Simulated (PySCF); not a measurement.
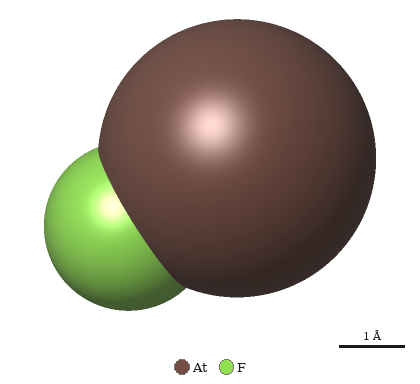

A diatomic species, drawn at its PBE0/cc-pVTZ(-PP) bond length. The species is neutral and a spin singlet. Program: PySCF 2.14.0; At cc-pVTZ-PP with ECP60, F cc-pVTZ; scalar-relativistic core potentials.

Give the equilibrium distance, the harmonic wavenumber and the dissociation energy to ground-configuration atoms with PBE0/cc-pVTZ(-PP).

The species is AtF.

```tsv
level	r_e (Å)	ω_e (cm⁻¹)	D_e (eV)
PBE0/cc-pVTZ(-PP)	2.008	598	2.75
```
